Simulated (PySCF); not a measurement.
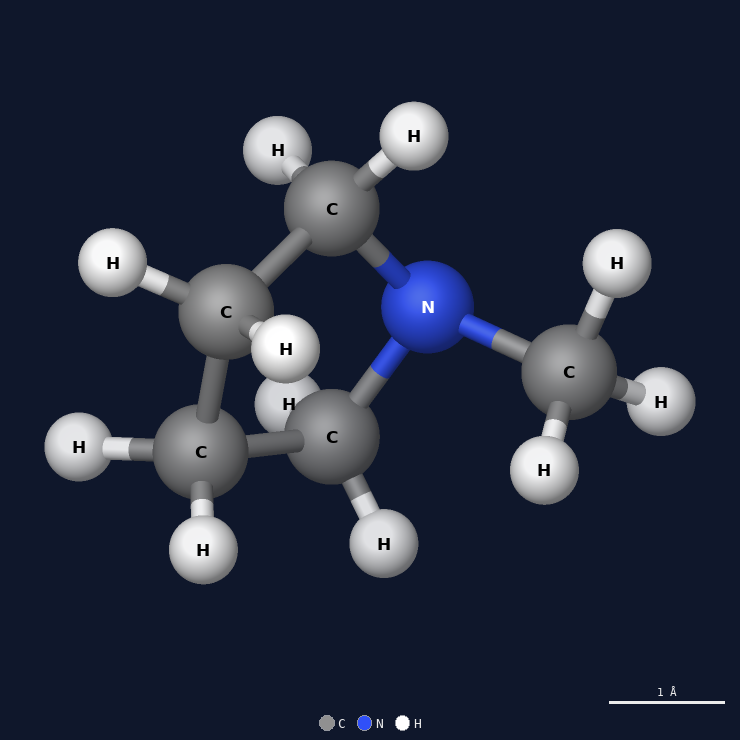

Every bond is drawn as one stick, whatever its order.

Geometry: a frame of a GFN2-xTB molecular-dynamics simulation, not a minimum.

Q: Count the atoms of each element.

A: C₅H₁₁N, 17 atoms: 5 carbon, 11 hydrogen and 1 nitrogen.

Q: Describe its rings.

A: Independent rings (smallest set): 1 of 5 members.

Cost: the PBE0/pcSseg-1 NMR shielding run behind this (17 atoms in its input) needed 51 s (wall time) on one thread (processor not recorded).
